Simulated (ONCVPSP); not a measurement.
## Run report: Ra, pseudopotential generation

System: radium (Ra, Z = 88), core [Xe] 4f14 5d10, reference valence 6s2 6p6 7s2, valence charge 10.
Method: ONCV potential, Wu-Cohen, scalar-relativistic, made with ONCVPSP 4.0.1.

### Results in brief

- outcome: generated, with a ghost state
- cutoffs needed: 9.6 Ha and 12 Ha (the cutoffs at which the residual kinetic energy of the hardest occupied pseudo-wave falls to 1 and 0.1 mHa per electron)
- ghost test: GHOST(-) flagged for s at -307.2 eV; no localised positive-energy state flagged
- largest excitation error: -2.1 meV (all-electron minus pseudo) for 6s2 6p6 7s0, out of 4 test configurations
- range over which the phases arctan(r R′/R) at the test radius agree within 0.05 rad (a looser test near the poles than one of phase shifts): s: up to about 1.5 Ha; p: up to about 3.6 Ha; d: between about -2.0 and 2.2 Ha; f: not judged, local potential alone
- hardware: 1 CPU thread, shared host
- wall time: 5.5 s

### Notes

The potential has a bound ghost state, so it can't be used as it stands. Warnings of the program, in the generation or the tests: wellstate: moderately localized bound state found for n= 6 l= 2; wellstate: negative energy specified for n= 7 l= 1.

### The input
```
# ATOM AND REFERENCE CONFIGURATION
# atsym  z   nc   nv     iexc    psfile
  Ra 88.00   13    3  -118130      upf
#
#   n    l    f
    1    0    2.00
    2    0    2.00
    2    1    6.00
    3    0    2.00
    3    1    6.00
    3    2   10.00
    4    0    2.00
    4    1    6.00
    4    2   10.00
    4    3   14.00
    5    0    2.00
    5    1    6.00
    5    2   10.00
    6    0    2.00
    6    1    6.00
    7    0    2.00
#
# PSEUDOPOTENTIAL AND OPTIMIZATION
# lmax
    2
#
#   l,   rc,      ep,       ncon, nbas, qcut
    0    2.20    0.00    4    8    4.90
    1    2.95    0.00    5    8    4.10
    2    2.20    0.10    3    7    3.70
#
# LOCAL POTENTIAL
# lloc, lpopt,  rc(5),   dvloc0
    2    5    2.20    0.00
#
# VANDERBILT-KLEINMAN-BYLANDER PROJECTORs
# l, nproj, debl
    0    2    3.00
    1    2    0.50
    2    0    3.90
#
# MODEL CORE CHARGE
# icmod, fcfact, rcfact
    0    0.00    0.00
#
# LOG DERIVATIVE ANALYSIS
# epsh1, epsh2, depsh
   -3.00    5.00    0.02
#
# OUTPUT GRID
# rlmax, drl
    6.00    0.01
#
# TEST CONFIGURATIONS
# ncnf
    4
# nvcnf
#   n    l    f
    3
    6    0    2.00
    6    1    6.00
    7    0    1.00
#
    3
    6    0    2.00
    6    1    6.00
    7    0    0.00
#
    3
    6    0    2.00
    6    1    6.00
    7    0    1.50
#
    4
    6    0    2.00
    6    1    6.00
    7    0    1.50
    6    2    0.50
#
```

Run as:
```bash
oncvpsp.x < Ra.dat > Ra.out
```

### Output (extracts)
```
ONCVPSP  (Optimized Norm-Conservinng Vanderbilt PSeudopotential)
scalar-relativistic version 4.0.1

#   n    l    f        energy (Ha)
    1    0    2.00    -3.8306006E+03
    2    0    2.00    -7.0396005E+02
    2    1    6.00    -5.9291029E+02
    3    0    2.00    -1.7461408E+02
    3    1    6.00    -1.4343308E+02
    3    2   10.00    -1.1457811E+02
    4    0    2.00    -4.2832641E+01
    4    1    6.00    -3.2634923E+01
    4    2   10.00    -2.1764494E+01
    4    3   14.00    -1.0015136E+01
    5    0    2.00    -8.9098263E+00
    5    1    6.00    -5.8642378E+00
    5    2   10.00    -2.5415924E+00
    6    0    2.00    -1.2865314E+00
    6    1    6.00    -6.0966964E-01
    7    0    2.00    -1.2150454E-01

Reference configufation results
  iterations    26
  all-electron total energy (Ha)   -2.49727933D+04

Begin loop to  construct optimized pseudo wave functions
and semi-local pseudopoentials for all angular momenta

Calculating optimized projector #   1

 for l=   0

    Fraction of norm inside rc  0.843096
    Optimizing pswf for qcut=   4.91 a_B^-1,  ecut=  12.05 Ha
    Residual kinetic energy error=  4.06D-05 Ha

    Energy error per electron        Cutoff
         Ha          eV             Ha
         0.01000     0.27211        7.45
         0.00100     0.02721        9.56
         0.00010     0.00272       11.50
         0.00001     0.00027       28.33

Calculating optimized projector #   2

 for l=   0

    Fraction of norm inside rc  0.045091
    Optimizing pswf for qcut=   4.91 a_B^-1,  ecut=  12.05 Ha
    Residual kinetic energy error=  1.50D-05 Ha

    Energy error per electron        Cutoff
         Ha          eV             Ha
         0.01000     0.27211        5.69
         0.00100     0.02721        8.52
         0.00010     0.00272       10.57
         0.00001     0.00027       12.51

WARNING wellstate: negative energy specified for n= 7 l=  1
WARNING scattering state with energy  0.25000000
WARNING will be used for the first projector

   Wellstate for l =  1  n =  7
     eigenvalue =   0.2500
     asymptotic potential =   0.7500
     half-point radius =  4.8221

Calculating optimized projector #   1

 for l=   1

    Fraction of norm inside rc  0.881523
    Optimizing pswf for qcut=   4.10 a_B^-1,  ecut=   8.41 Ha
    Residual kinetic energy error=  1.05D-04 Ha

    Energy error per electron        Cutoff
         Ha          eV             Ha
         0.01000     0.27211        2.65
         0.00100     0.02721        6.30
         0.00010     0.00272        9.19
         0.00001     0.00027       21.24

Calculating optimized projector #   2

 for l=   1

    Fraction of norm inside rc  0.178047
    Optimizing pswf for qcut=   4.10 a_B^-1,  ecut=   8.41 Ha
    Residual kinetic energy error=  1.87D-04 Ha

    Energy error per electron        Cutoff
         Ha          eV             Ha
         0.01000     0.27211        2.68
         0.00100     0.02721        6.67
         0.00010     0.00272        9.61
         0.00001     0.00027       21.72

WARNING wellstate: moderately localized bound state found for n= 6 l=  2
WARNING scattering state with energy  0.05000000
WARNING will be used for the first projector

   Wellstate for l =  2  n =  6
     eigenvalue =   0.0500
     asymptotic potential =   0.5500
     half-point radius =  4.4513

Calculating optimized projector #   1

 for l=   2

    Fraction of norm inside rc  0.225557
    Optimizing pswf for qcut=   3.69 a_B^-1,  ecut=   6.81 Ha
    Residual kinetic energy error=  5.61D-05 Ha

    Energy error per electron        Cutoff
         Ha          eV             Ha
         0.01000     0.27211        2.45
         0.00100     0.02721        3.50
         0.00010     0.00272        5.44
         0.00001     0.00027       27.00

Construct Vanderbilt / Kleinmman-Bylander projectors

B matrix Hermiticity error, ll=   0
   1   2    8.5389E-05

  Orthonormal projector coefficients -1.5357E+01 -7.2733E-01

B matrix Hermiticity error, ll=   1
   1   2    7.5725E-05

  Orthonormal projector coefficients  8.9039E-01 -3.5409E-01

Pseudoatom total energy  -24.182399

Diagnostic tests using Vanderbilt-Kleinman-Bylander pseudopotentials
  1 or more projectors used as specified by nproj input data

   l    rcore       rmatch      e in        delta e   norm test  slope test

   0   2.2016276   2.2684738  -1.2865314   0.0000154   1.0001084   1.0001261
   0   2.2016276   2.2684738  -0.1215045   0.0000018   1.0000426   1.0000311

   1   2.9515145   3.0411288  -0.6096696  -0.0000003   1.0000712   1.0000736
   1   2.9515145   3.0411288   0.2500000   0.0000032   1.0001335   1.0001335

   2   2.2016276   2.2684738   0.0500000  -0.0000444   0.9999874   0.9999874

 Testing for bound ghosts
   n   l    E NL Schr. Eq   E Basis Diag.   E Cutoff

       0                      -11.290549     54.33  WARNING - GHOST(-)
   1   0       -1.286516       -1.286539     54.33
   2   0       -0.121503       -0.069303     54.33

   2   1       -0.609670       -0.609661     34.89

 Testing for highly-localized positive-energy ghosts
       l    <radius>/rc     E Basis Diag.   E Cutoff

Test configuration 0

   n   l     f        eae           eps        diff
   1   0  2.0000-3830.60057815
   2   0  2.0000 -703.96004592
   2   1  6.0000 -592.91028817
   3   0  2.0000 -174.61408395
   3   1  6.0000 -143.43307858
   3   2 10.0000 -114.57810835
   4   0  2.0000  -42.83264068
   4   1  6.0000  -32.63492264
   4   2 10.0000  -21.76449384
   4   3 14.0000  -10.01513618
   5   0  2.0000   -8.90982626
   5   1  6.0000   -5.86423778
   5   2 10.0000   -2.54159238
   6   0  2.0000   -1.28653136   -1.28651598    1.54D-05
   6   1  6.0000   -0.60966964   -0.60966991   -2.71D-07
   7   0  2.0000   -0.12150454   -0.12150271    1.83D-06

    Total energies and differences
      AE_ref= -2.49727933D+04  AE_tst= -2.49727933D+04  dif=  0.00D+00
      PS_ref= -2.41823992D+01  PS_tst= -2.41823992D+01  dif= -4.62D-14
      PSP excitation error=  4.62D-14

Test configuration 1

   n   l     f        eae           eps        diff
   1   0  2.0000-3830.81266140
   2   0  2.0000 -704.17198064
   2   1  6.0000 -593.12221180
   3   0  2.0000 -174.82598028
   3   1  6.0000 -143.64497067
   3   2 10.0000 -114.79000425
   4   0  2.0000  -43.04444910
   4   1  6.0000  -32.84671173
   4   2 10.0000  -21.97626660
   4   3 14.0000  -10.22690117
   5   0  2.0000   -9.12126862
   5   1  6.0000   -6.07553805
   5   2 10.0000   -2.75258309
   6   0  2.0000   -1.49637099   -1.49631692    5.41D-05
   6   1  6.0000   -0.81725962   -0.81725830    1.32D-06
   7   0  1.0000   -0.28115263   -0.28116012   -7.49D-06

    Total energies and differences
      AE_ref= -2.49727933D+04  AE_tst= -2.49725931D+04  dif=  2.00D-01
      PS_ref= -2.41823992D+01  PS_tst= -2.39821137D+01  dif=  2.00D-01
      PSP excitation error= -3.81D-05

Test configuration 2

   n   l     f        eae           eps        diff
   1   0  2.0000-3831.06018707
   2   0  2.0000 -704.41922765
   2   1  6.0000 -593.36943570
   3   0  2.0000 -175.07315676
   3   1  6.0000 -143.89213867
   3   2 10.0000 -115.03718015
   4   0  2.0000  -43.29145574
   4   1  6.0000  -33.09368084
   4   2 10.0000  -22.22320432
   4   3 14.0000  -10.47382433
   5   0  2.0000   -9.36757279
   5   1  6.0000   -6.32157129
   5   2 10.0000   -2.99803963
   6   0  2.0000   -1.73923473   -1.73907837    1.56D-04
   6   1  6.0000   -1.05490959   -1.05486364    4.59D-05

    Total energies and differences
      AE_ref= -2.49727933D+04  AE_tst= -2.49722248D+04  dif=  5.68D-01
      PS_ref= -2.41823992D+01  PS_tst= -2.36138469D+01  dif=  5.69D-01
      PSP excitation error= -7.57D-05

Test configuration 3

   n   l     f        eae           eps        diff
   1   0  2.0000-3830.70168321
   2   0  2.0000 -704.06109358
   2   1  6.0000 -593.01133149
   3   0  2.0000 -174.71511746
   3   1  6.0000 -143.53411044
   3   2 10.0000 -114.67914162
   4   0  2.0000  -42.93364056
   4   1  6.0000  -32.73591504
   4   2 10.0000  -21.86547991
   4   3 14.0000  -10.11611925
   5   0  2.0000   -9.01068449
   5   1  6.0000   -5.96504069
   5   2 10.0000   -2.64227378
   6   0  2.0000   -1.38676495   -1.38673275    3.22D-05
   6   1  6.0000   -0.70903040   -0.70902863    1.77D-06
   7   0  1.5000   -0.19977987   -0.19978322   -3.35D-06

    Total energies and differences
      AE_ref= -2.49727933D+04  AE_tst= -2.49727132D+04  dif=  8.01D-02
      PS_ref= -2.41823992D+01  PS_tst= -2.41022550D+01  dif=  8.01D-02
      PSP excitation error= -1.38D-05

Test configuration 4

   n   l     f        eae           eps        diff
   1   0  2.0000-3830.59165430
   2   0  2.0000 -703.95047437
   2   1  6.0000 -592.90072928
   3   0  2.0000 -174.60456960
   3   1  6.0000 -143.42356700
   3   2 10.0000 -114.56854897
   4   0  2.0000  -42.82317581
   4   1  6.0000  -32.62545366
   4   2 10.0000  -21.75500848
   4   3 14.0000  -10.00565282
   5   0  2.0000   -8.90030271
   5   1  6.0000   -5.85468879
   5   2 10.0000   -2.53186829
   6   0  2.0000   -1.27663780   -1.27696718   -3.29D-04
   6   1  6.0000   -0.60100330   -0.60116014   -1.57D-04
   7   0  1.5000   -0.11767151   -0.11768482   -1.33D-05
   6   2  0.5000   -0.04420538   -0.04422924   -2.39D-05

    Total energies and differences
      AE_ref= -2.49727933D+04  AE_tst= -2.49727568D+04  dif=  3.65D-02
      PS_ref= -2.41823992D+01  PS_tst= -2.41458131D+01  dif=  3.66D-02
      PSP excitation error= -3.64D-05
```

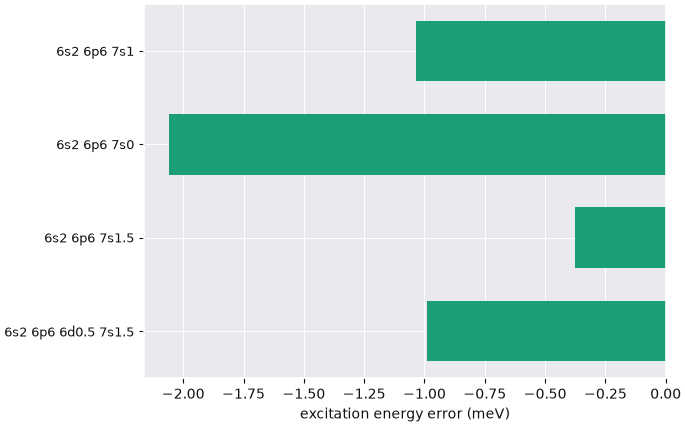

Fig. 1: Errors, all-electron minus pseudo, of the energies of valence configurations relative to the unpolarised reference 6s2 6p6 7s2.

- Worst configuration: 6s2 6p6 7s0 (charge +2): the error is -2.1 meV on an all-electron energy of +15.47 eV relative to the reference, or 0.013 %.
- Errors in meV: 6s2 6p6 7s1: -1.0; 6s2 6p6 7s0: -2.1; 6s2 6p6 7s1.5: -0.4; 6s2 6p6 6d0.5 7s1.5: -1.0. The potential isn't sound: its ghost test gives GHOST(-) flagged for s at -307.2 eV; no localised positive-energy state flagged.

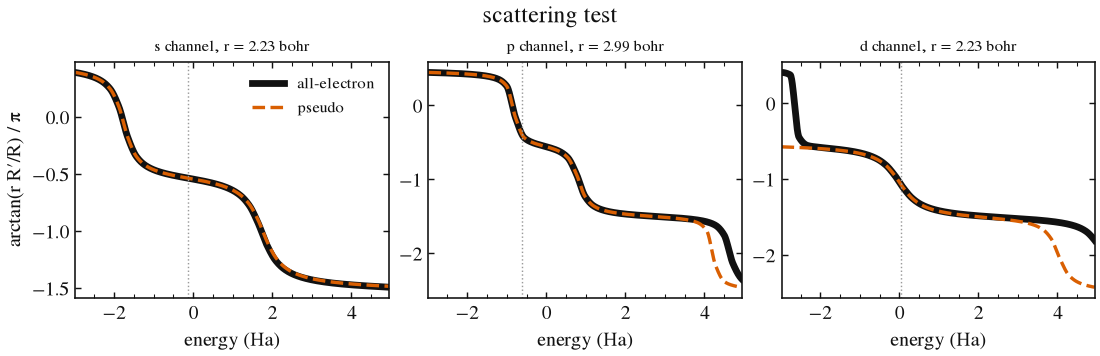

Fig. 2: Unwrapped phase arctan(r R′/R) in units of π against energy, all-electron (solid) and pseudo (dashed); the pseudo phase is matched to the all-electron one at the reference energy. Here R(r) is the radial function. A near-vertical step is a level narrower than the spacing of the points behind the curves. The dotted line marks the reference energy of the channel. Not drawn: f: not judged.

- Range over which the phases agree within 0.05 rad: s: up to about 1.5 Ha; p: up to about 3.6 Ha; d: between about -2.0 and 2.2 Ha.
- Ghost states: Going away from the reference energies, the phases part by more than π/2 in: p at about 4.3 Ha (above its reference energy, pseudo phase lower); d at about 4.1 Ha (above its reference energy, pseudo phase lower); d at about -2.6 Ha (below its reference energy, pseudo phase lower, at the 5d core level, which only the all-electron atom has). Such a step is either a state that only one of the two atoms has or an ordinary level shifted in energy. The separate test gives: GHOST(-) flagged for s at -307.2 eV; no localised positive-energy state flagged. The bound ghosts lie below the range of the plot.

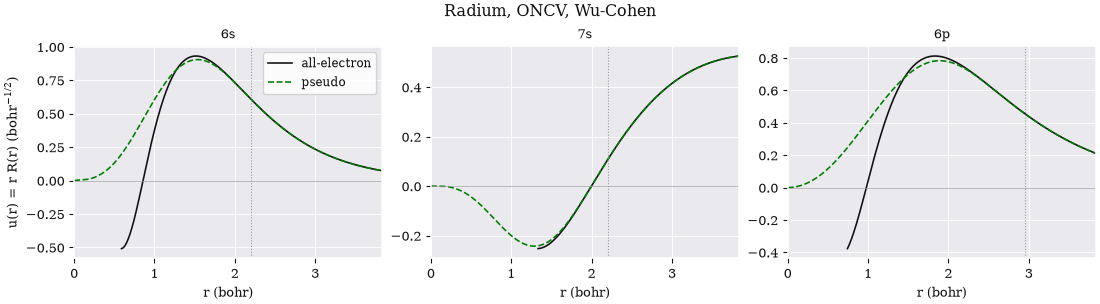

Fig. 3: All-electron valence functions (solid) with their pseudo partners (dashed). Dotted lines mark the matching radii. The innermost oscillations of some all-electron curves aren't drawn. Pseudo-waves: 6s has no node; 7s has a node at about 2.0 bohr; 6p has no node. A node in 7s is expected, since a lower shell of the same l is also in the valence and the two must stay orthogonal.

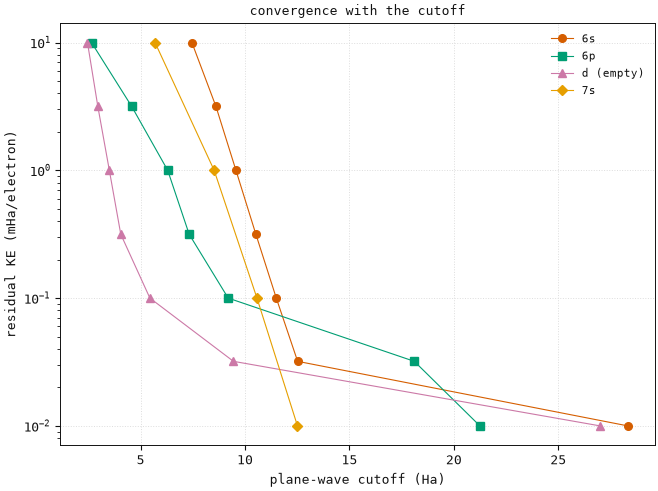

Fig. 4: Residual kinetic energy of the pseudo-waves (the first of each channel, and further valence shells) beyond the plane-wave cutoff, as the generator prints it.

- Cutoffs for the occupied states: 9.6 Ha for 1 mHa and 12 Ha for 0.1 mHa per electron. The first is set by 6s.
- Cutoffs for 1 mHa per electron: 6s: 9.6 Ha; 7s: 8.5 Ha; 6p: 6.3 Ha; d (empty): 3.5 Ha.
